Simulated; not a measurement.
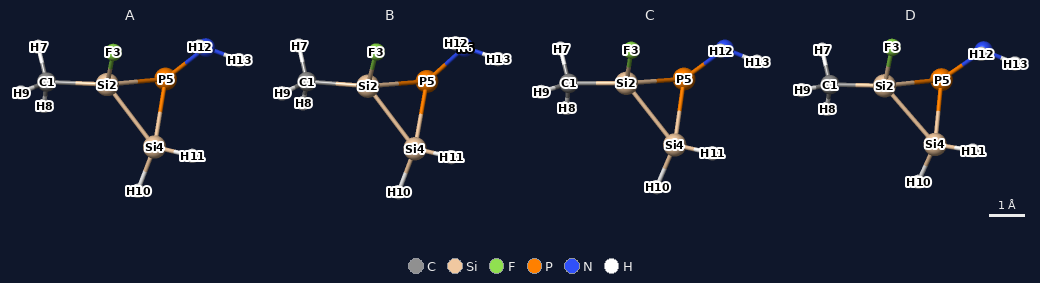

4 geometries from one relaxation of CH7FNPSi2, in shuffled order. A ball-and-stick model, seen face on.

The run was meant to prepare an end point of a later path (inversion) calculation, from a guessed geometry; whether the relaxed structure still is that end point isn't judged here.

All numbers below come from RKS PBE-D4/6-31G*. Settings: no spin polarisation; force threshold 0.015 eV/Å; at most 40 steps.

> Put them in the order of the run, from the start to the converged end.

D, C, A, B. They are steps 0, 1, 3, 10, at +0.694 eV, +0.132 eV, +0.017 eV relative to the last. The atom that moves furthest after the best rigid fit is H12 (0.35 Å). Largest moves by element: H 0.35 Å, P 0.22 Å, Si 0.20 Å, F 0.18 Å, C 0.13 Å, N 0.10 Å. Some distances before and after: Si4–P5 2.251 → 2.384 Å, C1–Si2 1.748 → 1.876 Å, Si4–H11 1.431 → 1.499 Å, Si2–F3 1.580 → 1.644 Å. Among the angles between lasting bonds that change: P5–Si4–H10 108.6° → 119.0°, H10–Si4–H11 122.3° → 113.3°, C1–Si2–P5 111.6° → 118.6°. After 10 geometry steps the energy has fallen by 0.694 eV. The largest force component goes from 2.9 to 0.01 eV/Å. Cost: 47 s on 2 threads of Arm Neoverse V1, with other jobs on the host, peak memory 0.19 GiB.
